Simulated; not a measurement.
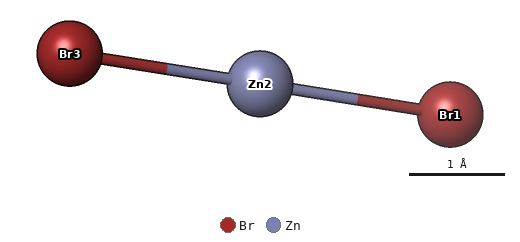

Figure 1. The structure as given in the input (ball-and-stick view, seen at a tilt; atoms are numbered from 1 in the order of the input). Sticks mark near contacts. Bond lengths as drawn: Br–Zn 2.22 Å.

## ZnBr2: one change and its effect

System: ZnBr2.
Method of the first run: RKS PBE0-D4/def2-TZVPP.

The geometry comes from this level: PBE0-D4/def2-TZVP. Text and figures count atoms from 1; the logs count them from 0 in places.

Input, the first run:
```yaml
crystal:
  periodic: [false, false, false]
  atoms:
    - {symbol: Br, position_ang: [0.976286, 1.836945, 0.727021]}
    - {symbol: Zn, position_ang: [-0.005017, -0.020647, -0.005051]}
    - {symbol: Br, position_ang: [-0.982270, -1.881098, -0.735270]}
basis:
  gaussian: {orbitals: def2-TZVPP}
hamiltonian: {xc: pbe0, dispersion: d4}
output: {orbitals: {seedname: orbitals}}
```

Hardware: 2 CPU threads, shared host.

Output (the first run):
```
Functional definition: PBE0
  parameter a = 0.25
  parameter kappa = 0.804
  parameter beta = 0.06672455060314922
  exchange = (1 - a)*pbe_x(kappa = kappa, mu = beta*pi^2/3) + a*exact_x
  correlation = pbe_c(beta = beta)
1410 factors; their error is unknown
mean field evaluation 1: about -188490.1008 eV, gradient 3.6e1 eV
mean field evaluation 2: about -188486.7670 eV, gradient 7.4e1 eV
mean field evaluation 4: about -188491.9284 eV, gradient 1.5e0 eV
mean field evaluation 8: about -188491.9314 eV, gradient 4.8e-2 eV
mean field evaluation 16: about -188492.8780 eV, gradient 6.2e-5 eV
mean field -188492.87797047 eV, -6926.9855003532 hartree, gradient 1.4e-5 eV, S^2 0.000000; 0 other end points of the search recorded, 0 dependent functions left out
reference -188492.87799614 eV, -6926.9855012965 hartree; 50, 50 occupied and 110, 110 virtual orbitals, 1410 factors
Total energy: -188492.94295218 eV, -6926.9878883871 hartree
```

The input of the second run differs as follows (lines with − go, lines with + come):
```diff
-  gaussian: {orbitals: def2-TZVPP}
+  gaussian: {orbitals: def2-SVP}
```

Predict how the results change.

The total energy of the second run is 554.1 kcal/mol higher, which measures the change of settings and not a stability. The HOMO goes from −8.58 to −8.35 eV. The LUMO goes from −1.78 to −1.60 eV. The basis functions go from 160 to 95.

Output (the second run):
```
Functional definition: PBE0
  parameter a = 0.25
  parameter kappa = 0.804
  parameter beta = 0.06672455060314922
  exchange = (1 - a)*pbe_x(kappa = kappa, mu = beta*pi^2/3) + a*exact_x
  correlation = pbe_c(beta = beta)
902 factors; integrals over basis functions are off by at most 9.9e-4 eV
mean field evaluation 1: about -188467.1924 eV, gradient 3.0e1 eV
mean field evaluation 2: about -188465.7699 eV, gradient 4.3e1 eV
mean field evaluation 4: about -188468.8315 eV, gradient 3.1e-1 eV
mean field evaluation 8: about -188468.8482 eV, gradient 2.1e-2 eV
mean field evaluation 16: about -188468.8482 eV, gradient 3.2e-5 eV
mean field -188468.84819439 eV, -6926.1024223703 hartree, gradient 3.2e-5 eV, S^2 0.000000; 0 other end points of the search recorded, 0 dependent functions left out
reference -188468.84822482 eV, -6926.1024234885 hartree; 50, 50 occupied and 45, 45 virtual orbitals, 902 factors
Total energy: -188468.91318087 eV, -6926.1048105792 hartree
```

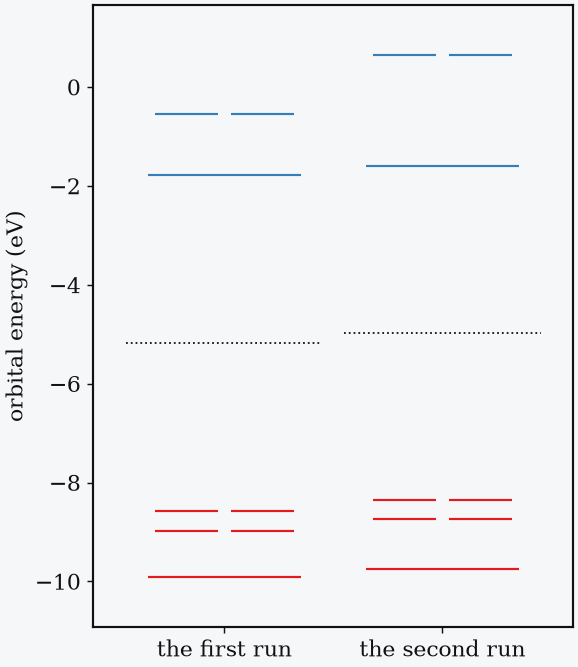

Figure 2. The five highest filled and three lowest empty orbital energies of the two runs; the dotted lines part filled from empty levels. The HOMO–LUMO gap is 6.80 eV in the first run and 6.75 eV in the second run.

The two runs side by side:

```tsv
quantity	the first run	the second run
outcome	converged	converged
total energy (hartree)	−6926.987888	−6926.104811
HOMO (eV)	−8.58	−8.35
LUMO (eV)	−1.78	−1.60
basis functions	160	95
wall time (shared host)	3.3 s	2 s
```
